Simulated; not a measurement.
A series of calculations on GeH5OCl

## 1. Relaxation

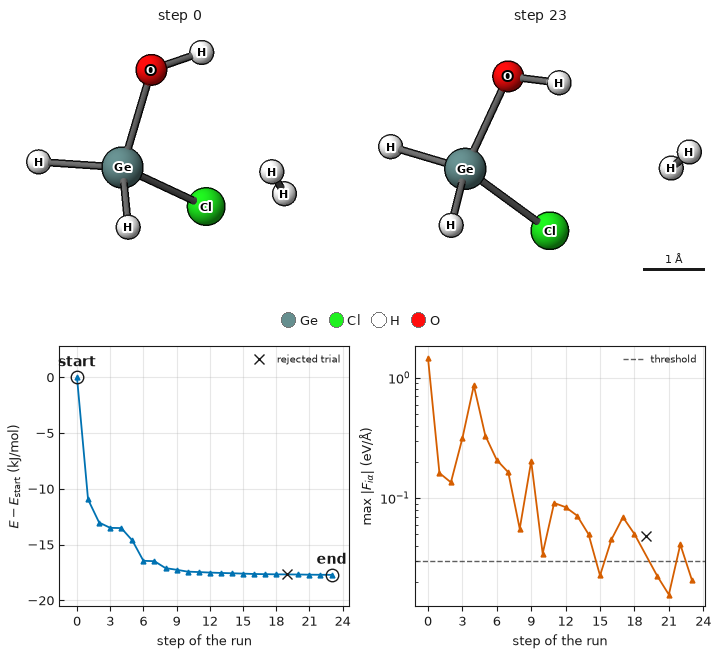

First and last geometry of a relaxation of GeH$_{5}$OCl, with the history of the run. A ball-and-stick model, seen at a tilt.

The run was meant to prepare an end point of a later path (reaction) calculation, from a guessed geometry; whether the relaxed structure still is that end point isn't judged here.

Theory: RKS r2SCANh-D4/def2-SVP. (no spin polarisation; force threshold 0.03 eV/Å; at most 50 steps)

> Read the history and describe the run.

It converged. Over 22 accepted moves (23 points after the start) the energy falls by 17.7 kJ/mol. The largest force component goes from 1.5 to 0.021 eV/Å. The line search rejected the trial step at point 19 of the run, counted from 0. The forces were under the threshold at step 15 (counted from 0), but the run went on from there. An H atom moves most after the best rigid fit: 1.01 Å. Largest moves by element: H 1.01 Å, Cl 0.50 Å, Ge 0.32 Å, O 0.20 Å. Near-neighbour distances that change, for instance: H–H 0.716 → 0.759 Å, Cl–Ge 2.202 → 2.170 Å, Ge–H 1.525 → 1.532 Å. Among the angles between lasting bonds that change: H–Ge–O 108.1° → 105.5°, Cl–Ge–H 108.4° → 106.0°. Among other motions, groups turn about Ge–O by about 50°. Cost: 24 s on 2 threads of AMD EPYC 9R45 96-Core Processor (Zen 5) (shared host), peak memory 0.23 GiB.

Limits of the set-up: the start holds two separate molecules, 2.5 Å apart at their closest, whose relative position is a soft coordinate.

## 2. Relaxation

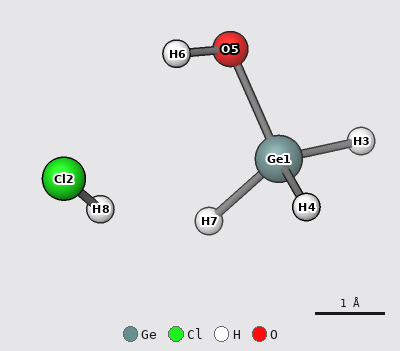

This is the input geometry for a relaxation of GeH₅OCl. A ball-and-stick model, seen at a tilt.

The run was meant to prepare an end point of a later path (reaction) calculation, from a guessed geometry; whether the relaxed structure still is that end point isn't judged here.

These are results of RKS r2SCANh-D4/def2-SVP, not measurements.

The input:
```yaml
crystal:
  periodic: [false, false, false]
  atoms:
    - { symbol: Ge, position_ang: [0.401714, -0.288924, -0.395196] }
    - { symbol: Cl, position_ang: [-0.880044, -0.888703, 2.72421] }
    - { symbol: H, position_ang: [1.084155, -0.387837, -1.757282] }
    - { symbol: H, position_ang: [-0.056491, 1.139261, -0.073751] }
    - { symbol: O, position_ang: [-0.954714, -1.422963, -0.485628] }
    - { symbol: H, position_ang: [-1.441676, -1.44041, 0.348272] }
    - { symbol: H, position_ang: [1.39717, -0.736685, 0.706015] }
    - { symbol: H, position_ang: [0.334886, -1.055439, 2.20116] }
basis:
  gaussian: { orbitals: def2-SVP }
hamiltonian:
  xc: r2scanh
  dispersion: d4
relax:
  f_tol: 0.03
  max_steps: 50
```

Command:
```bash
dft run input.yaml --threads 2 --pin off --max-ram 3072MiB --backend cpu --events-out ev --progress --plain --runs-dir out
```

### Predict the outcome.

The energy falls by 28.3 kJ/mol in 28 accepted moves (33 points after the start). The largest force component goes from 1 to 0.016 eV/Å. The line search rejected the trial steps at points 3, 7, 12, 17, 27 of the run, counted from 0. The atom that moves furthest after the best rigid fit is H8 (1.08 Å). Largest moves by element: H 1.08 Å, O 0.79 Å, Cl 0.53 Å, Ge 0.19 Å. Near-neighbour distances that change, for instance: Ge1–Cl2 3.425 → 3.701 Å, Ge1–O5 1.770 → 1.808 Å, Ge1–H7 1.551 → 1.522 Å, Cl2–H8 1.333 → 1.321 Å. Among the angles between lasting bonds that change: O5–Ge1–H7 110.1° → 103.4°, H4–Ge1–H7 108.2° → 112.8°, H3–Ge1–H7 109.1° → 112.4°. Among other motions, groups turn about Ge1–O5 by about 120°. The run took 35 s on 2 threads of AMD EPYC 9R45 96-Core Processor (Zen 5), with other jobs on the host, peak memory 0.23 GiB.

Final geometry:

```xyz
8

Ge    0.5732   -0.2376   -0.3442
Cl   -0.5493   -0.8060    3.1362
H     0.7779   -0.4409   -1.8505
H     0.0078    1.1547   -0.0480
O    -0.6033   -1.4900    0.2183
H    -1.4644   -1.4386   -0.2117
H     1.8285   -0.5485    0.4585
H    -0.6854   -1.2749    1.9091
```

After the run, drawn alike:

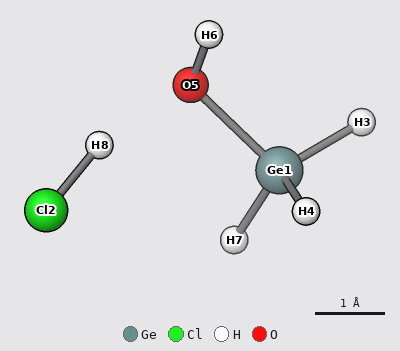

## 3. Path

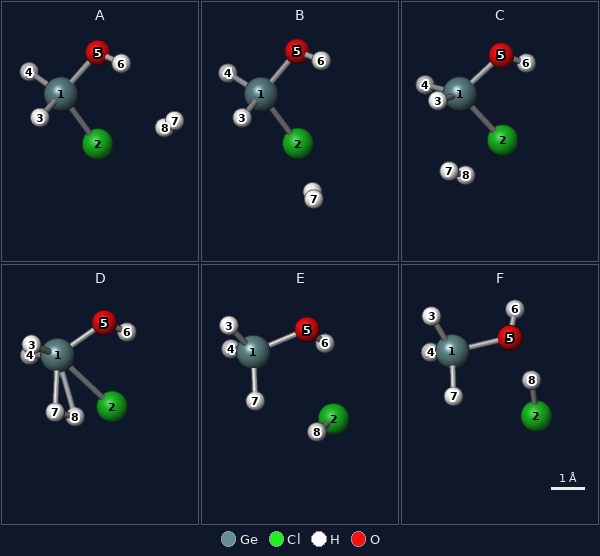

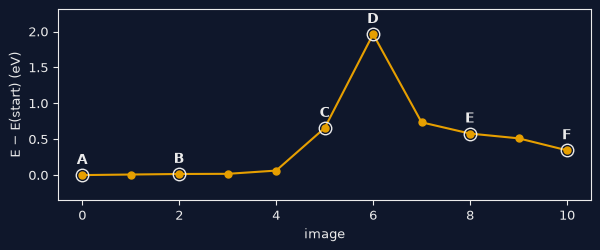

A search for the minimum-energy path of GeH5OCl, made up at the start of GeH3OCl and H2 by the nudged elastic band. Images are numbered from 0 (start) to 10 (end). Frames A to F are images 0, 2, 5, 6, 8, 10. A ball-and-stick model, seen at a tilt.

Method: RKS r2SCANh-D4/def2-SVP. Set-up: 9 movable images; climbing image; force threshold 0.03 eV/Å; iteration limit 60; starting path through a guess of the saddle point.

### What happens along the path, and what is the barrier?

The highest point, image 6, lies 1.96 eV above the start and 1.62 eV above the end; the end is at +0.35 eV relative to the start. Breaking: Ge1–Cl2 (2.17 → 2.64 at the top → 3.70 Å), H7–H8 (0.76 → 0.88 at the top → 2.99 Å). Forming: Cl2–H8 (3.02 → 1.80 at the top → 1.32 Å), Ge1–H7 (3.96 → 1.85 at the top → 1.52 Å). The band is converged. At the top, the vibrational analysis gives one imaginary mode (809i cm⁻¹), as a transition state must have.

Limits of the set-up: the start holds two separate molecules, 2.3 Å apart at their closest, whose relative position is a soft coordinate.
